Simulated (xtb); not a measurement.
# Energy and gradient calculation, with input and output: C$_{2}$H$_{7}$OSn

System: C$_{2}$H$_{7}$OSn, multiplicity 2, SMILES C[CH2][SnH][OH].
Method: GFN0-xTB (xtb 6.7.1).

The geometry was optimised with GFN2-xTB.

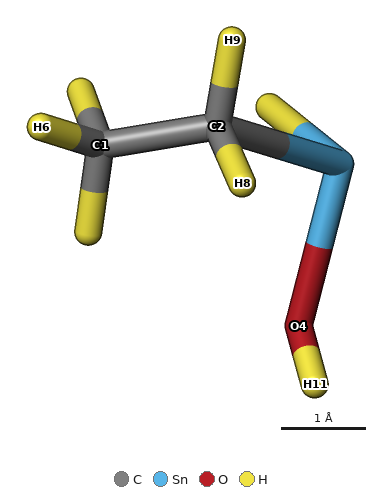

Figure 1. The structure (stick view, seen at a tilt; atoms are numbered from 1 in the order of the input). Sticks mark near contacts. Bond lengths as drawn: C–C 1.50 Å, C–H 1.09 Å, C–Sn 2.41 Å, H–O 0.95 Å, H–Sn 1.87 Å and O–Sn 2.04 Å.

Input file (struc.xyz)
```
11

C     -0.91800     0.96185     0.17799
C     -0.12341     0.09975     1.11064
Sn     1.71125    -0.80944    -0.15570
O      0.69287    -1.78797    -1.63231
H     -1.32798     0.38112    -0.64435
H     -1.74956     1.42624     0.71608
H     -0.30562     1.75963    -0.23778
H     -0.67914    -0.75882     1.48069
H      0.30956     0.65810     1.93548
H      2.30222     0.56388    -1.28562
H      0.15300    -2.55122    -1.44452
```

Machine: 1 thread of Intel Xeon (Granite Rapids), 96 GiB of memory available, shared host.

Run as:
```bash
xtb struc.xyz --grad --chrg 0 -u 1 --gfn 0 > run.log
```

Log
```
* xtb version 6.7.1
   ID    Z sym.   atoms
    1    6 C      1, 2
    2   50 Sn     3
    3    8 O      4
    4    1 H      5-11

           -------------------------------------------------
          |                Calculation Setup                |
           -------------------------------------------------

          program call               : xtb struc.xyz --grad --chrg 0 -u 1 --gfn 0
          coordinate file            : struc.xyz
          omp threads                :                     1

           -------------------------------------------------
          |                 G F N 0 - x T B                 |
           -------------------------------------------------

      * Hamiltonian:
        H0-scaling (s, p, d)           2.000000    2.486800    2.270000
        zeta-weighting                 1.000000
      * Dispersion:
        s8                             2.850000
        a1                             0.800000
        a2                             4.600000
        s9                             0.000000
      * Repulsion:
        kExp                           1.500000
        rExp                           1.000000
      * Coulomb:
        alpha                          0.000000
        third order                    atomic
        anisotropic                    false
      * Polar bond correction:
        rad-shift                      0.053700
        strength                      -0.012900
        en-exp                         3.484700
        en-scale                       0.509700

          ...................................................
          :                      SETUP                      :
          :.................................................:
          :  # basis functions                  36          :
          :  # atomic orbitals                  35          :
          :  # shells                           23          :
          :  # electrons                        25          :
          :  electronic temp.          300.0000000     K    :
          :  accuracy                    1.0000000          :
          :  -> integral cutoff          0.2500000E+02      :
          :  -> integral neglect         0.1000000E-07      :
          ...................................................
  Checking positiv definite overlap ...  done.

         #    Occupation            Energy/Eh            Energy/eV
      -------------------------------------------------------------
         1        2.0000           -0.7933386             -21.5878
       ...           ...                  ...                  ...
         7        2.0000           -0.5188691             -14.1191
         8        2.0000           -0.5087624             -13.8441
         9        2.0000           -0.4997113             -13.5978
        10        2.0000           -0.4905285             -13.3480
        11        2.0000           -0.4442496             -12.0886
        12        2.0000           -0.4351944             -11.8422
        13        1.0000           -0.3903161             -10.6210 (HOMO)
        14                         -0.2137778              -5.8172 (LUMO)
        15                         -0.1933264              -5.2607
        16                         -0.1816533              -4.9430
        17                         -0.1602885              -4.3617
        18                         -0.1286435              -3.5006
       ...                                ...                  ...
        35                          0.6681200              18.1805
      -------------------------------------------------------------
                  HL-Gap            0.1765383 Eh            4.8039 eV
             Fermi-level            0.0000000 Eh            0.0000 eV

 EHT (total)                   0 d,  0 h,  0 min,  0.002 sec
 EHT setup                      ...        0 min,  0.000 sec (  2.599%)
 Coordination number            ...        0 min,  0.000 sec (  1.367%)
 EEQ model density              ...        0 min,  0.000 sec (  1.282%)
 D4 Dispersion                  ...        0 min,  0.000 sec (  4.560%)
 Integral evaluation            ...        0 min,  0.001 sec ( 28.541%)
 Cholesky factorization         ...        0 min,  0.000 sec (  1.238%)
 Zeroth order Hamiltonian       ...        0 min,  0.000 sec ( 10.935%)
 Gradient calculation           ...        0 min,  0.001 sec ( 44.872%)

         :::::::::::::::::::::::::::::::::::::::::::::::::::::
         ::                     SUMMARY                     ::
         :::::::::::::::::::::::::::::::::::::::::::::::::::::
         :: total energy             -13.703300568672 Eh    ::
         :: gradient norm              0.022554893719 Eh/a0 ::
         :: HOMO-LUMO gap              4.803852043686 eV    ::
         ::.................................................::
         :: H0 energy                -13.769713867257 Eh    ::
         :: repulsion energy           0.134183549281 Eh    ::
         :: electrostat energy        -0.065271835737 Eh    ::
         :: -> Gsolv                   0.000000000000 Eh    ::
         ::    -> Gsasa                0.000000000000 Eh    ::
         ::    -> Gshift               0.000000000000 Eh    ::
         :: dispersion energy         -0.002498414960 Eh    ::
         :: short-range corr.         -0.000000000000 Eh    ::
         :: add. restraining           0.000000000000 Eh    ::
         :: total charge              -0.000000000000 e     ::
         :::::::::::::::::::::::::::::::::::::::::::::::::::::

           -------------------------------------------------
          |                Property Printout                |
           -------------------------------------------------

    * Orbital Energies and Occupations

         #    Occupation            Energy/Eh            Energy/eV
      -------------------------------------------------------------
         1        2.0000           -0.7933386             -21.5878
         2        2.0000           -0.6760954             -18.3975
         3        2.0000           -0.6302254             -17.1493
         4        2.0000           -0.6027727             -16.4023
         5        2.0000           -0.5537042             -15.0671
         6        2.0000           -0.5362472             -14.5920
         7        2.0000           -0.5188691             -14.1191
         8        2.0000           -0.5087624             -13.8441
         9        2.0000           -0.4997113             -13.5978
        10        2.0000           -0.4905285             -13.3480
        11        2.0000           -0.4442496             -12.0886
        12        2.0000           -0.4351944             -11.8422
        13        1.0000           -0.3903161             -10.6210 (HOMO)
        14                         -0.2137778              -5.8172 (LUMO)
        15                         -0.1933264              -5.2607
        16                         -0.1816533              -4.9430
        17                         -0.1602885              -4.3617
        18                         -0.1286435              -3.5006
        19                         -0.1176369              -3.2011
        20                         -0.1105221              -3.0075
        21                         -0.0938184              -2.5529
        22                         -0.0755909              -2.0569
        23                         -0.0356622              -0.9704
        24                         -0.0169977              -0.4625
       ...                                ...                  ...
        35                          0.6681200              18.1805
      -------------------------------------------------------------
                  HL-Gap            0.1765383 Eh            4.8039 eV
             Fermi-level            0.0000000 Eh            0.0000 eV

     #   Z          covCN         q      C6AA      α(0)
     1   6 C        3.771    -0.297    29.823     7.876
     2   6 C        3.597    -0.313    30.892     8.123
     3  50 Sn       2.386     0.490   400.471    40.482
     4   8 O        1.567    -0.671    26.785     6.997
     5   1 H        0.925     0.125     1.570     1.959
     6   1 H        0.924     0.103     1.755     2.072
     7   1 H        0.925     0.103     1.759     2.074
     8   1 H        0.925     0.106     1.734     2.059
     9   1 H        0.925     0.096     1.824     2.112
    10   1 H        0.832    -0.050     4.134     3.189
    11   1 H        0.808     0.308     0.698     1.312

 Mol. C6AA /au·bohr⁶  :       2041.391389
 Mol. C8AA /au·bohr⁸  :     113178.879991
 Mol. α(0) /au        :         78.254444

Wiberg/Mayer (AO) data.
largest (>0.10) Wiberg bond orders for each atom

 ---------------------------------------------------------------------------
     #   Z sym  total        # sym  WBO       # sym  WBO       # sym  WBO
 ---------------------------------------------------------------------------
     1   6 C    3.979 --     2 C    1.054     5 H    0.974     7 H    0.970
                             6 H    0.950
     2   6 C    3.849 --     1 C    1.054     9 H    0.967     8 H    0.962
                             3 Sn   0.645     4 O    0.151
     3  50 Sn   2.641 --     4 O    1.059    10 H    0.852     2 C    0.645
     4   8 O    2.255 --     3 Sn   1.059    11 H    0.978     2 C    0.151
     5   1 H    0.987 --     1 C    0.974
     6   1 H    0.986 --     1 C    0.950
     7   1 H    0.986 --     1 C    0.970
     8   1 H    0.987 --     2 C    0.962
     9   1 H    0.989 --     2 C    0.967
    10   1 H    0.959 --     3 Sn   0.852
    11   1 H    0.982 --     4 O    0.978
 ---------------------------------------------------------------------------

Topologies differ in total number of bonds
Writing topology from bond orders to xtbtopo.mol

 dipole moment from electron density (au)
     X       Y       Z
  -0.9281  -0.5134   1.4290  total (Debye):    4.523

           -------------------------------------------------
          | TOTAL ENERGY              -13.703300568672 Eh   |
          | GRADIENT NORM               0.022554893719 Eh/α |
          | HOMO-LUMO GAP               4.803852043686 eV   |
           -------------------------------------------------

------------------------------------------------------------------------
------------------------------------------------------------------------
 total:
 *  cpu-time:     0 d,  0 h,  0 min,  0.009 sec
 * ratio c/w:     1.000 speedup
 SCF:
 *  cpu-time:     0 d,  0 h,  0 min,  0.002 sec
 * ratio c/w:     0.999 speedup
```

Key numbers

- outcome: converged
- electrons treated: 25
- total energy: −13.703301 hartree
- dispersion energy: −0.002498 hartree
- basis functions: 36
- largest force: 0.693 eV/Å
- dipole moment: 4.52 D
- peak memory: 0.067 GiB
